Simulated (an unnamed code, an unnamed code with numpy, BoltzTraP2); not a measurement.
## RbZnCl3 (invented, perovskite type): electron mobility, acoustic against temperature, fitted and tested on a withheld row

System: RbZnCl3 (invented, perovskite type), 1 Rb, 1 Zn and 3 Cl in the cell, space group Pm-3m. Cell as run: a = 4.898, b = 4.898, c = 4.898 Å, angles 90.0, 90.0, 90.0°, 5 atoms. From the study “RbZnCl3 (invented, perovskite type): polar coupling, polarons and model mobilities”.

Method: DFT PBEsol, scalar-relativistic, plane waves, PAW (unnamed code). Settings shared by all rows: cutoff 420 eV. The relaxation-time mobilities include in-scattering, computed again from the inputs after a first pass without it. The continuum model cannot tell whether a carrier traps itself on a few atoms, as holes do in many halides and oxides. Two models stand side by side: the polaron model dresses the carrier and counts polar modes alone, while the relaxation-time model keeps the bare mass and adds acoustic and impurity scattering, so their mobilities need not agree. Hellwarth's formula also reads low where kT is well under the phonon energy, by about 3kT/2ħω. These are closed-form models on parabolic, isotropic bands, good for trends.

Models at n = N_ionised = 1e16 cm^-3; no intervalley or optical deformation scattering.

Computed values, one withheld:

```tsv
temperature (K)	electron mobility, acoustic (cm²/Vs)
100	144000
150	78500
200	51000
300	?
400	18000
500	12900
700	7790
```

Q: What electron mobility, acoustic should the row at temperature = 300 K hold? Fit a suitable law to the other rows.

**Law.** Phonon-limited mobilities often follow a power of the temperature over a limited range, a straight line of ln μ against ln T. Only rows from 200 K up are used. In symbols, ln μ = c0 + c1 ln T, with electron mobility, acoustic in cm²/Vs.

**Fit.** Least squares on 4 rows: the means are 6.01388 for ln T and 9.76582 for ln μ; the sums about the means are Sxx = 0.841449 and Sxy = -1.26206. So c1 = Sxy/Sxx = -1.4999 and c0 = 9.76582 − c1 × 6.01388 = 18.786.

```tsv
temperature (K)	ln T	ln μ	computed	fit	computed − fit
200	5.2983	10.8396	51000	50974.5	25.5
400	5.9915	9.7981	18000	18022.0	-22.0
500	6.2146	9.4650	12900	12896.6	3.4
700	6.5511	8.9606	7790	7785.4	4.6
```

The exponent is c1 = -1.5, so μ goes as T^-1.5 over this range. This recovers the T^(−3/2) law that the deformation-potential formula has built in.

**Prediction.** At temperature = 300 K, ln T = 5.7038, the fit gives ln μ = 10.2309, so the law predicts 27746.6 cm²/Vs. The computed value is 27800 cm²/Vs, 53.4 above the prediction (0.2 % of it). The row lies between fitted rows, so this is an interpolation.

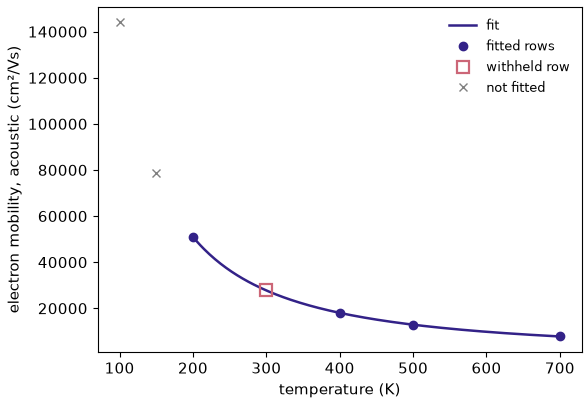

The rows, the fitted law and the withheld row.

Wall times in the study that this comes from, which may hold more runs than are used here (PBEsol, RbZnCl3, 5 atoms), all on 4 threads of Intel Xeon Platinum 8259CL at 2.50GHz (Skylake/Cascade Lake), shared host:

| program | run | k-mesh | cutoff | dense mesh | runs | wall time |
| --- | --- | --- | --- | --- | --- | --- |
| unnamed code | SCF | 4×4×4 | 420 eV | – | 3 | 1.1 to 5.3 s each |
| unnamed code | cell relaxation | 6×6×6 | 420 eV | – | 4 | 3.9 to 10 s each |
| unnamed code | SCF, dense-mesh levels and bands, from a saved state | 6×6×6 | 420 eV | 10×10×10 | 1 | 5.3 s |
| unnamed code | SCF and states at listed k-points, from a saved state | 6×6×6 | 420 eV | – | 1 | 6.5 s |
| BoltzTraP2 | BoltzTraP2 interpolation and integration | – | – | 10×10×10 | 1 | 8.1 s |
| unnamed code | SCF and states at listed k-points | 4×4×4 | 420 eV | – | 6 | 1.6 to 2.3 s each |
| unnamed code | DFPT phonons | 6×6×6 | 420 eV | – | 1 | 66 s |

[Launcher and loader lines and one remark on files are left out of these logs.]

[Logs are printed without paths, hosts, clocks, repeated set-up lines and the standing remarks that a program may print on its own settings, such as how far it seeks lower states.]

[Hosts, paths, dates, database ids (printed as entryN), source tags and the programs' standing remarks are cut or masked in the printed files.]
